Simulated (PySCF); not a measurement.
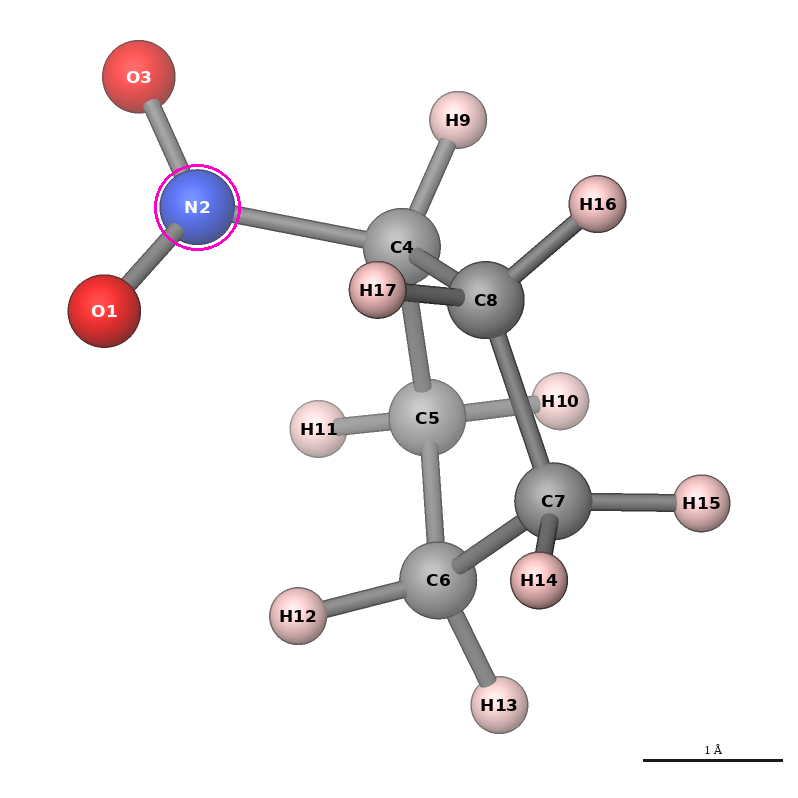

Orthographic view. Distant atoms are faded towards the background colour. The geometry was computed by an optimisation with PBE0-D3(BJ)/def2-SVP. No frequency run is at hand to confirm it as a minimum.

**Name the neighbours of the circled atom.**

The circled atom is N2; it is bonded to O1, O3, C4.

**What is the shortest path along bonds from the circled atom to H13?**

N2–C4–C5–C6–H13, 4 bonds; through space the two are 4.23 Å apart.

**Of C5 and C6, which is nearer the viewer?**

C6; the bond to C5 points away from the viewer, so it looks shorter than its 1.52 Å.

Time and hardware: the PBE0-D3(BJ)/def2-SVP geometry optimisation behind this (17 atoms in its input) took 81 s (wall time) on one thread of Arm Neoverse V1, with a peak memory of 0.72 GiB. The host was shared with other jobs.
